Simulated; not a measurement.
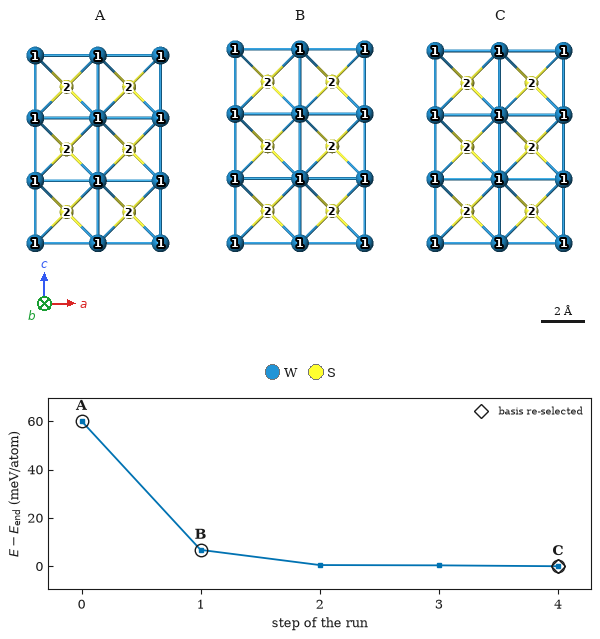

Frames of a relaxation of a crystal of WS (built on the CsCl (B2) type) (coarse preliminary run), marked on the history of the run. Style: ball-and-stick. Shown: the cell of the calculation, repeated 2 × 1 × 3 with one cell outlined, along the b axis.

Level of theory: DFT PBE, scalar-relativistic, plane waves, PAW.

The input:
```yaml
crystal:
  lattice:
    - [2.9344804412, 0.0, 0.0]
    - [0.0, 2.9344804412, 0.0]
    - [0.0, 0.0, 2.9344804412]
  atoms:
    - { symbol: W, position: [0.0, 0.0, 0.0] }
    - { symbol: S, position: [0.5, 0.5, 0.5] }
basis:
  ecutwfc: 420
kpoints:
  mp_grid: { grid: [6, 6, 6] }
hamiltonian:
  xc: pbe
scf:
  occupations: { method: gaussian, width: 0.1 }
output:
  forces: true
  stress: true
  eigenvalues: true
relax:
  adjacent_minimum: "off"
  f_tol: 0.05
  max_steps: 80
  cell: { stress_tol: 0.5 }
```

Run as
```bash
dft run input.yaml --threads 1 --pin off --max-ram 2560MiB --backend cpu --events-out ev --progress --plain --runs-dir out
```

What happens along the run?

After 3 accepted moves (4 points after the start) the energy has fallen by 60.1 meV per atom. All forces vanish by symmetry, so only the cell relaxes. The pressure goes from 21.53 to 0.05 GPa. The SCF was repeated once at an unchanged geometry on a basis and grid sized afresh for the cell, which shifted the energy by 0.4 meV per atom at most. No atom moves by more than 0.005 Å relative to the cell. Cell: a = b = c 2.934 → 3.007 Å (+2.5 %). Volume +7.6 %. Among the contacts that change: W1–W1 2.934 → 3.007 Å, W1–S2 2.541 → 2.604 Å. The space group stays Pm-3m (No. 221). Cost: 3.5 s on 1 thread of Arm Neoverse V1 (shared host), peak memory 0.28 GiB. Energy changes below include the shifts from bases selected anew. From step 0 to 1: volume +10.3 %, energy −53.3 meV per atom. From step 1 to 4: volume −2.5 %, energy −6.8 meV per atom.
